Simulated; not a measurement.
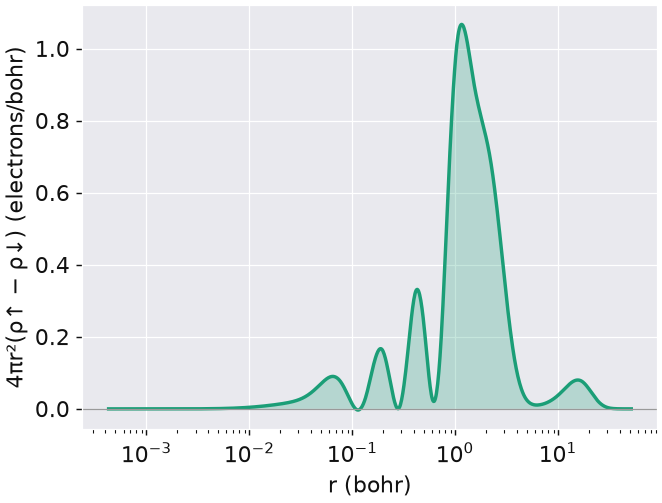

The neutral tennessine atom; electrons: [Rn] 5f14 6d9 6f1 7s2 7p5 (high spin). Theory: scalar-relativistic Kohn-Sham, LDA (Slater exchange, VWN5 correlation), spin-polarised, spherical densities, finite nucleus (computed with the in-house radial solver).

```
Z 117
configuration [Rn] 5f14 6d9 7s2 7p5 6f1 7d0 7f0
relativity scalar-relativistic
functional lda,vwn5
spin polarised
nucleus finite rms 6.1289 fm
c 137.035999084
```

The plot shows the radial spin density.

### What does the plot show?

The curve integrates to 3 unpaired electrons, held by 6d (+1), 6f (+1) and 7p (+1). Its largest value, 1.07 electrons/bohr, lies near r = 1.1 bohr. Regions of the opposite sign are negligible.

Timing: the run behind this took 0.47 s of wall time on one thread (processor not recorded).
